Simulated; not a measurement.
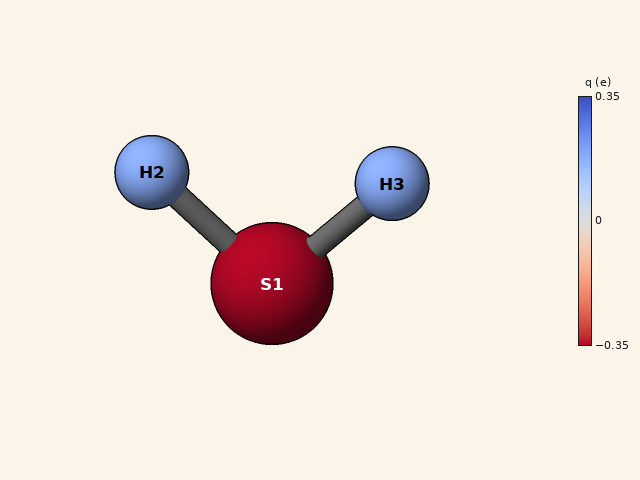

Atoms are coloured by their Mulliken charges. The computed structure is the end point of a PBE0-D4/def2-TZVP optimisation. Level of theory: RKS PBE0-D4/def2-TZVP.

Give the Mulliken charges atom by atom.

| atom | value (e) |
| --- | --- |
| S1 | −0.35 |
| H2 | 0.17 |
| H3 | 0.17 |

Mulliken values depend strongly on the basis set and can even reverse the polarity of a bond.

Timing: a run of the PBE0-D4/def2-TZVP relaxation behind this (3 atoms in its input) needed 0.4 s on 4 threads of Arm Neoverse V2. The host was shared with other jobs. The program was a development build.
